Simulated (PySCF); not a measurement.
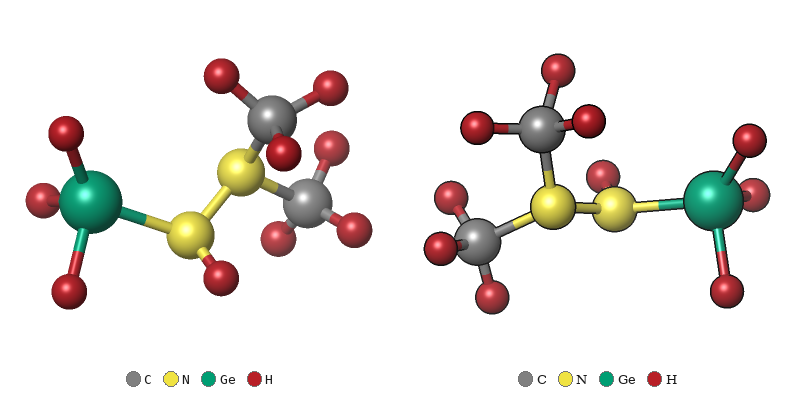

The same structure drawn twice, from different directions.

Geometry: a distorted geometry made from a computed GFN2-xTB structure, not a minimum.

**Which formula does it have?**

C₂H₁₀GeN₂, 15 atoms: 2 carbon, 10 hydrogen, 1 germanium and 2 nitrogen.

**How many bonds of each kind are drawn?**

6 C–H, 3 Ge–H, 2 C–N, 1 N–N, 1 Ge–N, 1 N–H.

The PBE0/pcSseg-1 NMR shielding run behind this (15 atoms in its input) took 56 s on one thread (processor not recorded).
